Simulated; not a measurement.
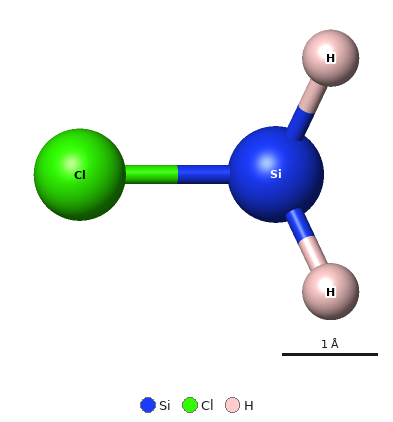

*The structure (ball-and-stick view, seen on its broad side).*

**Single-point calculation, with input and output: SiH$_{2}$Cl**

SiH$_{2}$Cl, multiplicity 2, computed with wB97M-V/def2-TZVPP, UKS.

The geometry was optimised with B3LYP/def2-SVP.

### Log
```
Functional definition: wB97M-V
  name "wB97M-V"
  parameter omega = 0.3/bohr
  parameter cx = 0.15
  parameter cx01 = 1.007
  parameter cx10 = 0.259
  parameter css00 = 0.443
  parameter css04 = -1.437
  parameter css10 = -4.535
  parameter css20 = -3.390
  parameter css43 = 4.278
  parameter cos00 = 1.000
  parameter cos10 = 1.358
  parameter cos20 = 2.924
  parameter cos21 = -8.812
  parameter cos60 = -1.390
  parameter cos61 = 9.142
  parameter b = 6.0
  parameter c = 0.01
  gx(w, u) = 1 - cx + cx01*u + cx10*w
  gss(w, u) = css00 + css04*u^4 + css10*w + css20*w^2 + css43*w^4*u^3
  gos(w, u) = cos00 + cos10*w + (cos20 + cos21*u)*w^2 + (cos60 + cos61*u)*w^6
  exchange = spin_sum(e_x_unif_sr(omega)*gx(b97_w, b97_u_x)) + cx*exact_x_sr(omega) + exact_x_lr(omega)
  correlation = spin_sum(e_c_pw_mod_same_spin*gss(b97_w, b97_u_same))
      + integral(e_c_pw_mod_opposite_spin*gos(b97_w_opposite, b97_u_opposite)) + vv10(b, c)
719 factors; their error is unknown
136 factors; integrals over basis functions are off by at most 3.8e-5 eV
mean field evaluation 1: about -20431.3349 eV, gradient 7.7e0 eV
mean field evaluation 2: about -20431.6178 eV, gradient 5.2e0 eV
mean field evaluation 4: about -20431.7412 eV, gradient 2.9e-1 eV
mean field evaluation 8: about -20431.7653 eV, gradient 1.3e-2 eV
mean field evaluation 16: about -20431.7653 eV, gradient 4.4e-5 eV
mean field -20431.76532537 eV, -750.8535265592 hartree, gradient 4.4e-5 eV, S^2 0.751226; 0 other end points of the search recorded, 0 dependent functions left out
reference -20431.76536267 eV, -750.8535279303 hartree; 17, 16 occupied and 95, 96 virtual orbitals, 719 factors
Total energy: -20431.76536267 eV, -750.8535279303 hartree
```

This output came from the following input.

### Input file
```yaml
crystal:
  periodic: [false, false, false]
  atoms:
    - {symbol: Si, position_ang: [-0.113002, 0.019982, -0.032974]}
    - {symbol: Cl, position_ang: [1.862233, -0.523962, 0.341095]}
    - {symbol: H, position_ang: [-0.547991, -0.592180, -1.325874]}
    - {symbol: H, position_ang: [-0.200441, 1.510961, -0.102846]}
basis:
  gaussian:
    orbitals: def2-TZVPP
magnetization:
  spin_polarized: true
  initial_magnetization: 1
hamiltonian:
  xc: {name: wB97M-V}
```

Command:
```bash
dft run molecule.yaml --threads 1 --pin off --max-ram 3480MiB --events-out events.jsonl --progress --plain --runs-dir runs
```

### Summary

- outcome: converged
- total energy: −750.853528 hartree
- basis functions: 112
- ⟨S²⟩: 0.751
- SCF solution under orbital rotations: stable
- hardware: 1 thread of Arm Neoverse V2, 24 GiB of memory available, shared host
- wall time: 8.1 s
- peak memory: 0.29 GiB
